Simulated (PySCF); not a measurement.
C$_{4}$H$_{9}$PSi

```xyz
15

C    -2.3829   -0.8568   -0.1472
C    -1.8080    0.2977   -0.4571
C    -0.3764    0.5497   -0.4714
C     0.0786    1.7612   -0.8006
Si    0.8395   -0.8354   -0.0303
P     2.9061   -0.0271   -0.3571
H    -1.8074   -1.7236    0.1280
H    -3.4533   -0.9747   -0.1577
H    -2.4296    1.1435   -0.7298
H    -0.5816    2.5757   -1.0605
H     1.1356    1.9817   -0.8281
H     0.6237   -1.2885    1.3539
H     0.6963   -1.9881   -0.9310
H     3.5384   -1.1758    0.0750
H     3.0167    0.5684    0.8862
```

Geometry: GFN2-xTB.

Level of theory: PBE0/pcSseg-1, SCF density, gas phase, non-relativistic in PySCF 2.14.0.

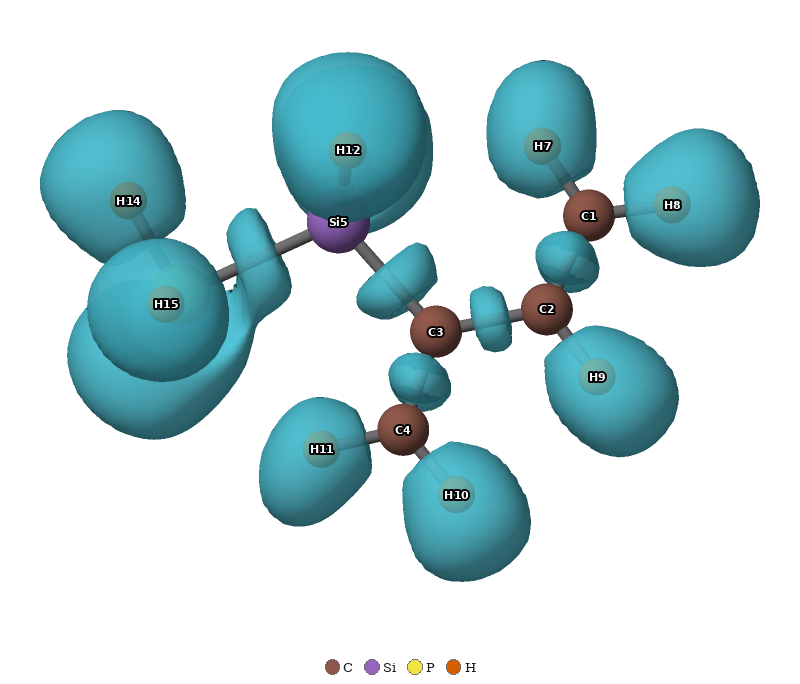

Figure 1. Isosurface of the electron localisation function at 0.8 (cyan), seen across its widest extent. Only the valence region is drawn (cores and ρ < 0.01 e/Å³ removed).

Q: Where are the electrons localised?

A: The ELF exceeds this value in three regions between bonded C–C atoms (shared pairs), one region between bonded C–Si atoms (shared pairs), nine regions around hydrogen nuclei and one region on P in which the atom's valence shell and bonds are merged. Profiles from the grid: C–C (1.33 Å): the ELF peaks at about 0.95 between the atoms (a short, multiple covalent bond). C–Si (1.90 Å): the ELF peaks at about 0.95 between the atoms (a covalent bond).

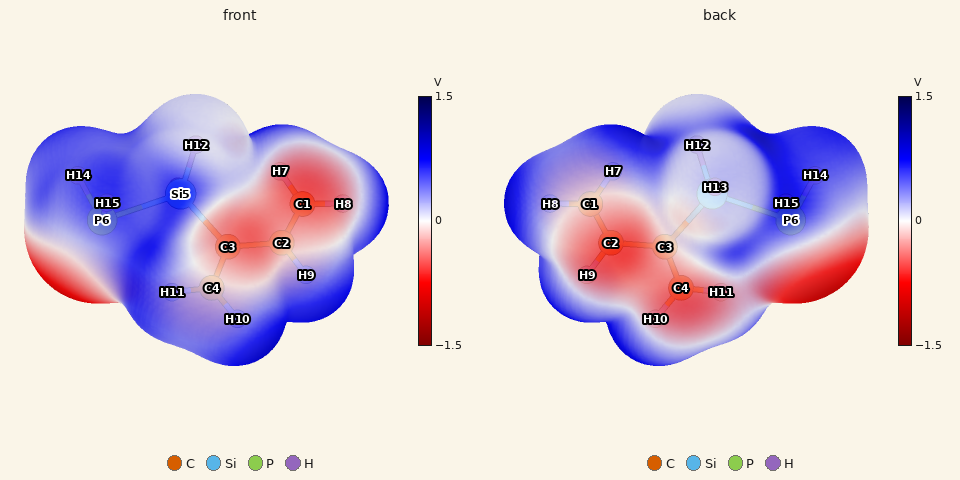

Figure 2. The electrostatic potential painted on the density surface at 0.002 e/bohr³, seen from the front and from behind; red is negative and blue positive.

Q: Describe the electrostatic potential map.

A: The most negative region (about −1.0 V) lies over P6, the most positive (about +0.9 V) over Si5, H7, H8 and H10.

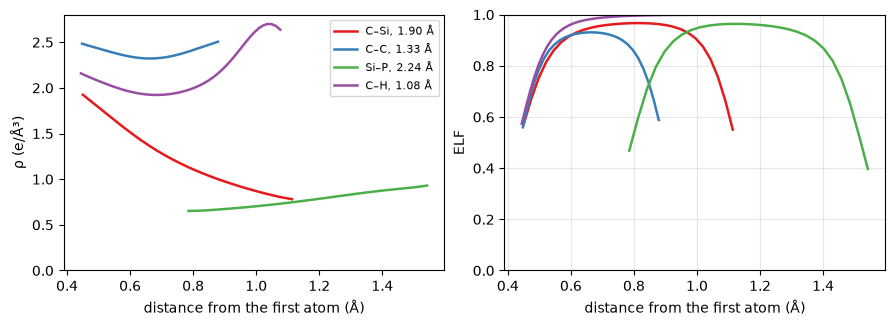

Figure 3. Electron density and ELF along straight lines between neighbouring atoms. The curves leave out the atomic cores.

Q: What can be read from the curves?

A: C–Si (1.90 Å): ρ is about 0.92 e/Å³ halfway; the ELF peaks at about 0.95 between the atoms; a shared electron pair.
C–C (1.33 Å): ρ is about 2.3 e/Å³ halfway; the ELF peaks at about 0.95 between the atoms: a multiple bond.
Si–P (2.24 Å): ρ at the midpoint is about 0.75 e/Å³; the ELF peaks at about 0.95 between the atoms (localised, covalent bonding).
C–H (1.08 Å): ρ at the midpoint is about 2 e/Å³; the ELF climbs to about 1 towards the hydrogen, as it does in any bond to H; a covalent bond by its length.

Timing: the PBE0/pcSseg-1 NMR shielding run behind this (15 atoms in its input) needed 45 s of wall time on one thread of Arm Neoverse N1, with a peak memory of 0.74 GiB. The host was shared, so the time is rough.
